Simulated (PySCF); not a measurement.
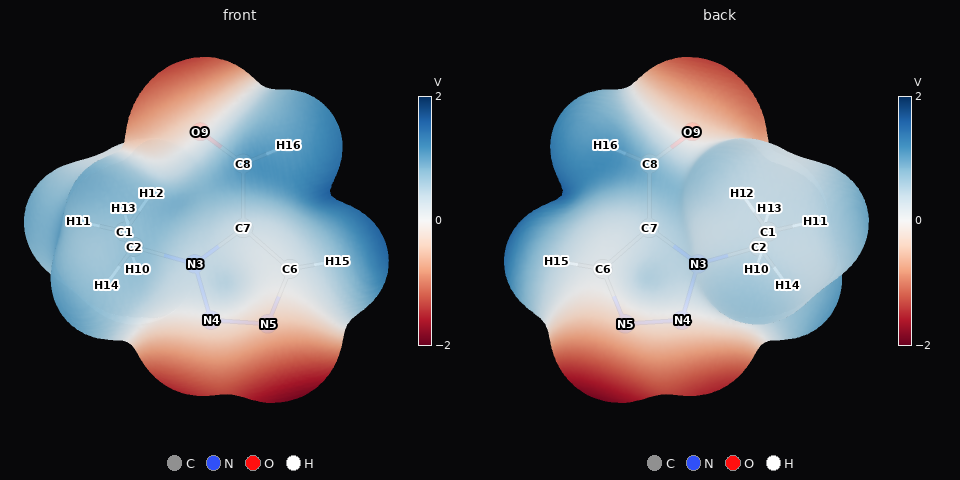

The picture shows: C₅H₇N₃O (SMILES CCn1nncc1C=O). The molecular electrostatic potential painted on the density surface at 0.002 e/bohr³, seen from the front and from behind; red is negative and blue positive.

Geometry: GFN2-xTB.

All numbers below come from PBE0/pcSseg-1, SCF density, gas phase, non-relativistic in PySCF 2.14.0.

```xyz
16

C     2.0833    0.1853    0.1418
C     1.0390    0.0000   -0.9551
N    -0.1607   -0.5823   -0.4187
N    -0.3762   -1.8751   -0.4750
N    -1.4919   -2.1542    0.1046
C    -2.0392   -1.0245    0.5576
C    -1.1899    0.0334    0.2344
C    -1.3228    1.4517    0.4742
O    -0.5130    2.2981    0.1819
H     2.2988   -0.7668    0.6213
H     2.9996    0.5773   -0.2892
H     1.7239    0.8897    0.8882
H     0.7904    0.9664   -1.3990
H     1.4053   -0.6851   -1.7225
H    -2.9759   -1.0141    1.0752
H    -2.2782    1.7092    0.9687
```

> Which sites attract a positive test charge, and which a negative one?

A positive charge is drawn to the negative regions and a negative charge to the positive ones. The most negative region (about −1.8 V) lies over N5, the most positive (about +1.5 V) over C6, H15 and H16. N5 is a likely acceptor of a hydrogen bond.

> What dipole moment does the calculation give?

Its dipole moment is 1.65 D.

Run time: the PBE0/pcSseg-1 NMR shielding run behind this (16 atoms in its input) took 35 s on one thread of Arm Neoverse V1, with a peak memory of 0.84 GiB. The host was shared with other jobs.
